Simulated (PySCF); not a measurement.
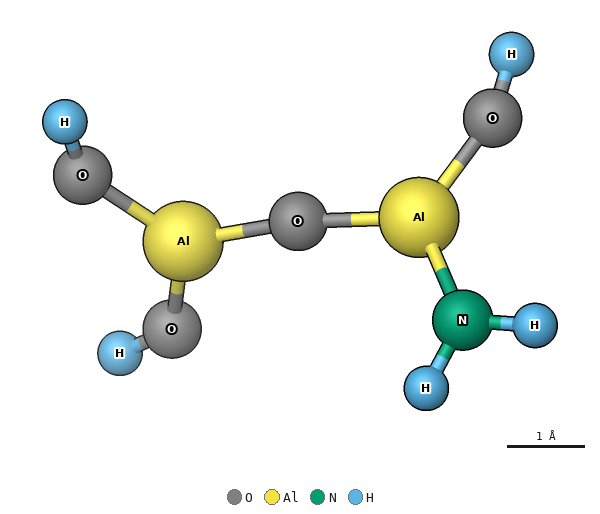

**Figure 1.** The input geometry (ball-and-stick view, seen at a tilt). Sticks mark near contacts.

## Run report: Al2NH5O4, geometry relaxation

System: Al2NH5O4.
Method: PBE0-D3(BJ)/def2-SVP geometry optimisation, gas phase (PySCF 2.14.0).

**Log**
```
step   0  E = -842.79394225  max force = 0.032548
step   1  E = -842.80230587  max force = 0.007795
step   2  E = -842.80260149  max force = 0.004555
step   3  E = -842.80283128  max force = 0.003942
step   4  E = -842.80307264  max force = 0.004248
step   5  E = -842.80311351  max force = 0.001540
step   6  E = -842.80313361  max force = 0.001133
step   7  E = -842.80313569  max force = 0.001468
step   8  E = -842.80314162  max force = 0.000769
step   9  E = -842.80314696  max force = 0.000392
optimisation converged
```

**Trajectory as extended XYZ (Å, eV, eV/Å), 10 frames, from step=0 to step=9**
```
12
Properties=species:S:1:pos:R:3:forces:R:3 step=0 energy=-22933.59130
O    -1.8797    0.5796    2.1800   -1.6737  -0.2093   0.2531
Al   -0.3186    0.7198    1.7192    0.9757  -0.2915  -1.3643
O     0.8057    1.2891    2.7807    1.5435   0.6722   1.1270
O     0.1039    0.2636    0.1557   -0.0721   0.0584   0.1319
Al    0.2950   -0.2901   -1.4260   -0.1306  -0.5196   0.7514
O     0.6936    0.7351   -2.6514    0.0196  -0.4251  -0.5001
N     0.1504   -2.0267   -1.7264   -0.2059   0.1759   0.6129
H    -2.3957    0.7960    2.9461   -0.0355   0.0677   0.2358
H     1.7552    1.4688    2.8165   -0.7984  -0.1973  -0.1687
H     0.8888    1.5482   -3.0673    0.1631   0.7689  -0.2663
H    -0.2304   -2.7003   -1.0613    0.1797   0.2578  -0.2381
H     0.1704   -2.4108   -2.6488    0.0346  -0.3580  -0.5748
12
Properties=species:S:1:pos:R:3:forces:R:3 step=1 energy=-22933.81888
O    -1.9741    0.5968    2.1735    0.0381  -0.0175  -0.1242
Al   -0.3468    0.7359    1.7112    0.0274   0.0272   0.0920
O     0.7478    1.3439    2.8639   -0.4008  -0.0695  -0.0086
O     0.1151    0.2753    0.1609    0.0290  -0.0018  -0.1069
Al    0.3114   -0.3167   -1.4183   -0.0210  -0.0096   0.1073
O     0.7321    0.6432   -2.7391    0.0323  -0.0409  -0.1952
N     0.1273   -2.0300   -1.7783   -0.0352  -0.0368   0.0231
H    -2.2961    0.8615    3.0341   -0.0051   0.0284   0.0951
H     1.6817    1.4570    2.7215    0.3329   0.0369  -0.0665
H     0.9051    1.5652   -2.8998   -0.0057   0.1070   0.1184
H    -0.1789   -2.7246   -1.1109   -0.0068  -0.0713   0.0305
H     0.2117   -2.4379   -2.7020    0.0150   0.0479   0.0350
12
Properties=species:S:1:pos:R:3:forces:R:3 step=2 energy=-22933.82693
O    -1.9760    0.6187    2.1618   -0.0195   0.0068  -0.0215
Al   -0.3482    0.7431    1.7003    0.0164   0.0035   0.0232
O     0.7503    1.3536    2.8442    0.0044   0.0021  -0.0001
O     0.1119    0.2685    0.1540    0.0036  -0.0139   0.0004
Al    0.3054   -0.3369   -1.4172   -0.0044   0.0208   0.0775
O     0.7271    0.6539   -2.7179    0.0322  -0.0723  -0.2342
N     0.1259   -2.0527   -1.7747   -0.0362  -0.0326   0.0377
H    -2.2915    0.8902    3.0246    0.0164   0.0037   0.0141
H     1.6907    1.4590    2.6954   -0.0274  -0.0069  -0.0104
H     0.8911    1.5861   -2.8309   -0.0185   0.0396   0.1246
H    -0.1713   -2.7662   -1.1210    0.0129   0.0315   0.0171
H     0.2211   -2.4479   -2.7018    0.0201   0.0178  -0.0285
12
Properties=species:S:1:pos:R:3:forces:R:3 step=3 energy=-22933.83318
O    -1.9786    0.6404    2.1497   -0.0524   0.0170   0.0351
Al   -0.3500    0.7496    1.6888   -0.0072  -0.0146  -0.0328
O     0.7490    1.3553    2.8317    0.2027   0.0383   0.0152
O     0.1105    0.2697    0.1439   -0.0060   0.0164   0.0476
Al    0.3035   -0.3440   -1.4225   -0.0002   0.0074   0.0596
O     0.7247    0.6466   -2.7281    0.0248  -0.0584  -0.1917
N     0.1250   -2.0631   -1.7618   -0.0202  -0.0147   0.0072
H    -2.2833    0.9121    3.0175    0.0233  -0.0109  -0.0357
H     1.6925    1.4517    2.6788   -0.1710  -0.0187   0.0213
H     0.8782    1.5864   -2.7927   -0.0181   0.0121   0.0988
H    -0.1641   -2.7744   -1.1015    0.0164   0.0415  -0.0103
H     0.2290   -2.4607   -2.6870    0.0079  -0.0155  -0.0142
12
Properties=species:S:1:pos:R:3:forces:R:3 step=4 energy=-22933.83975
O    -1.9850    0.6977    2.1190   -0.0372   0.0188   0.0652
Al   -0.3521    0.7721    1.6650   -0.0255  -0.0282  -0.0801
O     0.7533    1.3644    2.8072    0.2184   0.0408   0.0300
O     0.1090    0.2770    0.1244   -0.0069   0.0450   0.0471
Al    0.3004   -0.3613   -1.4324   -0.0075  -0.0487   0.0424
O     0.7158    0.6212   -2.7565    0.0005  -0.0116  -0.0328
N     0.1250   -2.0876   -1.7348    0.0204   0.0596  -0.0505
H    -2.2692    0.9679    2.9948    0.0015  -0.0118  -0.0510
H     1.6979    1.4361    2.6475   -0.1548  -0.0073   0.0354
H     0.8412    1.5689   -2.7089   -0.0008  -0.0060  -0.0021
H    -0.1452   -2.7879   -1.0563    0.0037   0.0028  -0.0168
H     0.2454   -2.4989   -2.6522   -0.0117  -0.0533   0.0132
12
Properties=species:S:1:pos:R:3:forces:R:3 step=5 energy=-22933.84086
O    -1.9844    0.7075    2.1171   -0.0082   0.0099   0.0251
Al   -0.3504    0.7778    1.6639   -0.0155  -0.0121  -0.0335
O     0.7549    1.3697    2.8091    0.0792   0.0138   0.0092
O     0.1107    0.2790    0.1243   -0.0009   0.0249   0.0159
Al    0.3009   -0.3654   -1.4314   -0.0072  -0.0257   0.0325
O     0.7127    0.6122   -2.7613   -0.0010  -0.0055  -0.0104
N     0.1262   -2.0915   -1.7338    0.0147   0.0409  -0.0321
H    -2.2705    0.9792    2.9911   -0.0037  -0.0025  -0.0227
H     1.6984    1.4388    2.6535   -0.0495   0.0006   0.0151
H     0.8363    1.5603   -2.7151   -0.0002  -0.0078  -0.0054
H    -0.1424   -2.7888   -1.0518    0.0005  -0.0063  -0.0067
H     0.2440   -2.5093   -2.6488   -0.0080  -0.0303   0.0131
12
Properties=species:S:1:pos:R:3:forces:R:3 step=6 energy=-22933.84141
O    -1.9834    0.7292    2.1091    0.0240   0.0023  -0.0123
Al   -0.3470    0.7905    1.6610    0.0006   0.0090   0.0222
O     0.7596    1.3807    2.8089   -0.0583  -0.0137  -0.0167
O     0.1142    0.2833    0.1244    0.0093  -0.0025  -0.0235
Al    0.3009   -0.3738   -1.4277   -0.0051   0.0022   0.0071
O     0.7057    0.5924   -2.7691   -0.0026   0.0015   0.0188
N     0.1280   -2.1006   -1.7258    0.0015  -0.0049   0.0039
H    -2.2750    1.0053    2.9792   -0.0085   0.0073   0.0074
H     1.7028    1.4441    2.6598    0.0398   0.0058  -0.0053
H     0.8262    1.5412   -2.7285    0.0015  -0.0040  -0.0100
H    -0.1367   -2.7938   -1.0381   -0.0019  -0.0063   0.0066
H     0.2412   -2.5291   -2.6363   -0.0003   0.0034   0.0018
12
Properties=species:S:1:pos:R:3:forces:R:3 step=7 energy=-22933.84146
O    -1.9820    0.7477    2.1020    0.0245  -0.0005  -0.0197
Al   -0.3445    0.8002    1.6573    0.0015   0.0138   0.0316
O     0.7618    1.3899    2.8060   -0.0755  -0.0171  -0.0205
O     0.1168    0.2854    0.1231    0.0100  -0.0114  -0.0210
Al    0.3004   -0.3817   -1.4250   -0.0016   0.0116  -0.0130
O     0.7008    0.5773   -2.7732   -0.0027   0.0033   0.0256
N     0.1288   -2.1096   -1.7165   -0.0039  -0.0225   0.0183
H    -2.2771    1.0288    2.9692   -0.0063   0.0087   0.0114
H     1.7056    1.4490    2.6610    0.0521   0.0061  -0.0091
H     0.8191    1.5266   -2.7374    0.0017  -0.0038  -0.0108
H    -0.1327   -2.8003   -1.0250   -0.0019  -0.0031   0.0089
H     0.2394   -2.5438   -2.6248    0.0021   0.0149  -0.0017
12
Properties=species:S:1:pos:R:3:forces:R:3 step=8 energy=-22933.84163
O    -1.9806    0.7586    2.0968    0.0115   0.0005  -0.0117
Al   -0.3426    0.8065    1.6547   -0.0007   0.0099   0.0182
O     0.7630    1.3973    2.8025   -0.0395  -0.0097  -0.0122
O     0.1190    0.2864    0.1225    0.0079  -0.0102  -0.0058
Al    0.2999   -0.3871   -1.4226    0.0010   0.0107  -0.0223
O     0.6985    0.5670   -2.7744   -0.0014   0.0009   0.0164
N     0.1282   -2.1160   -1.7080   -0.0055  -0.0256   0.0206
H    -2.2789    1.0434    2.9617   -0.0022   0.0067   0.0056
H     1.7078    1.4546    2.6597    0.0263   0.0042  -0.0062
H     0.8170    1.5164   -2.7462    0.0009  -0.0036  -0.0063
H    -0.1319   -2.8054   -1.0145   -0.0008   0.0020   0.0068
H     0.2371   -2.5523   -2.6154    0.0024   0.0142  -0.0032
12
Properties=species:S:1:pos:R:3:forces:R:3 step=9 energy=-22933.84177
O    -1.9791    0.7708    2.0898   -0.0069   0.0029   0.0022
Al   -0.3407    0.8139    1.6510   -0.0040   0.0009  -0.0079
O     0.7642    1.4067    2.7970    0.0154   0.0027   0.0034
O     0.1221    0.2871    0.1214    0.0044  -0.0035   0.0123
Al    0.2996   -0.3934   -1.4204    0.0013   0.0017  -0.0202
O     0.6970    0.5546   -2.7763    0.0000  -0.0016   0.0047
N     0.1263   -2.1238   -1.6960   -0.0026  -0.0141   0.0122
H    -2.2803    1.0598    2.9525    0.0021   0.0036  -0.0035
H     1.7099    1.4624    2.6555   -0.0108   0.0018  -0.0010
H     0.8162    1.5040   -2.7554    0.0004  -0.0029  -0.0030
H    -0.1326   -2.8110   -0.9997    0.0001   0.0046   0.0024
H     0.2338   -2.5618   -2.6027    0.0006   0.0039  -0.0015
```

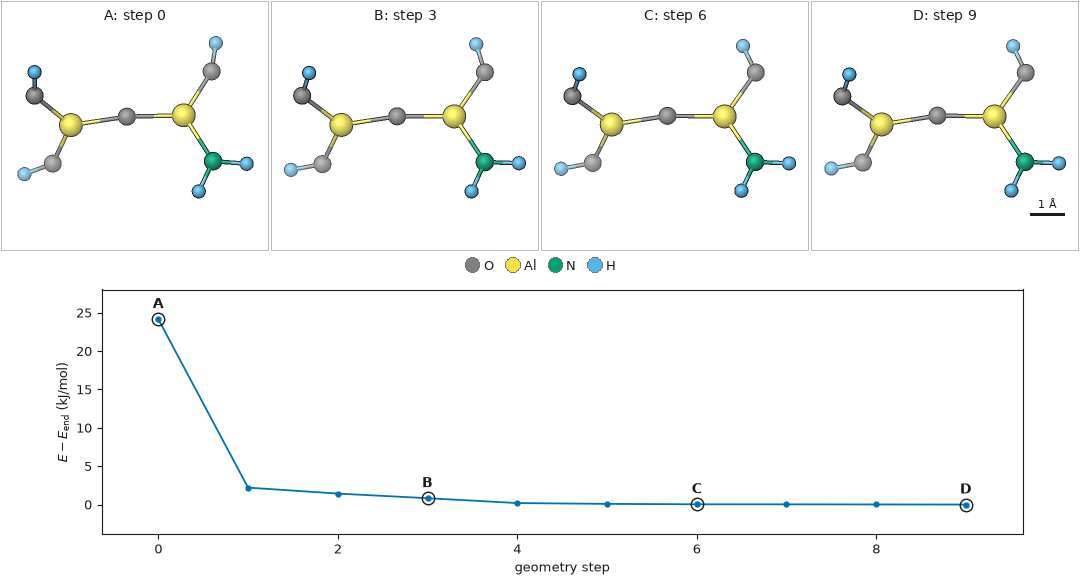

**Figure 2.** Frames of the relaxation (ball-and-stick view, seen on its broad side) above the curves, on which the letters mark them (steps are counted from 0).

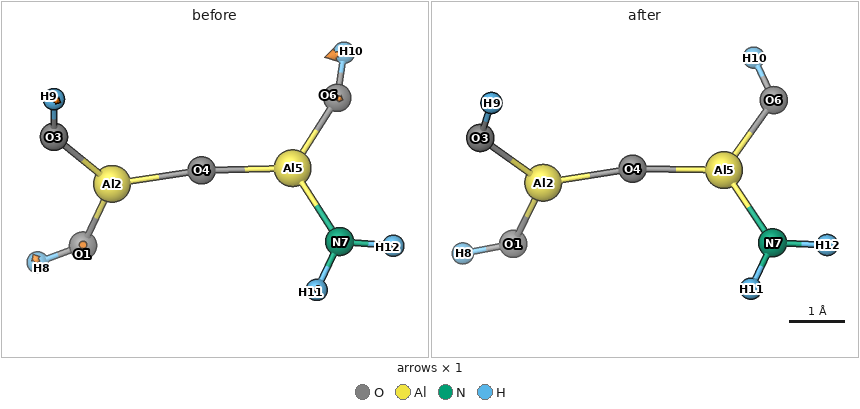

**Figure 3.** Before (left) and after (right) the relaxation, at one scale (ball-and-stick view, seen on its broad side). The orange arrows give the displacements, at true length. The energy falls by 24.2 kJ/mol in 9 geometry steps. Largest force component: 1.7 eV/Å at the start, 0.02 eV/Å at the end. The atom that moves furthest after the best rigid fit is H10 (0.39 Å). Largest moves by element: H 0.39 Å, O 0.14 Å, N 0.06 Å, Al 0.05 Å. Among the contacts that change: O1–Al2 1.634 → 1.697 Å, Al2–O3 1.648 → 1.699 Å, O6–H10 0.934 → 0.957 Å, N7–H12 0.999 → 1.013 Å. Among the angles that change: Al5–O6–H10 157.5° → 124.4°, Al2–O3–H9 139.3° → 124.3°, Al2–O1–H8 136.7° → 121.9°. (Atoms are counted from 1 in the order of the input.)

This output came from the following input.

**Input**
```
{"job": {"xc": "PBE0", "basis": "def2-SVP", "d3": "d3bj", "grid": 2, "kind": "geom", "shake": 0.01}, "charge": 0, "multiplicity": 1}
O     -1.879653     0.579573     2.179961
Al    -0.318589     0.719843     1.719213
O      0.805659     1.289069     2.780738
O      0.103856     0.263650     0.155700
Al     0.295025    -0.290119    -1.425961
O      0.693582     0.735106    -2.651419
N      0.150403    -2.026679    -1.726436
H     -2.395733     0.796043     2.946138
H      1.755226     1.468813     2.816515
H      0.888770     1.548253    -3.067304
H     -0.230422    -2.700335    -1.061300
H      0.170366    -2.410801    -2.648843
```

The first line tells a small driver script what to run in PySCF; the rest is the geometry in Å.

Launch command:
```bash
OMP_NUM_THREADS=1 python <driver script> task.json out
```

**Results in brief**

```tsv
quantity	value
outcome	converged
total energy	−842.803147 hartree
dipole moment	1.32 D
point group	C1
hardware	1 CPU thread, shared host
wall time	2.3 min
peak memory	0.66 GiB
```

Hardware: one thread of Arm Neoverse V1. The machine was shared with other jobs.
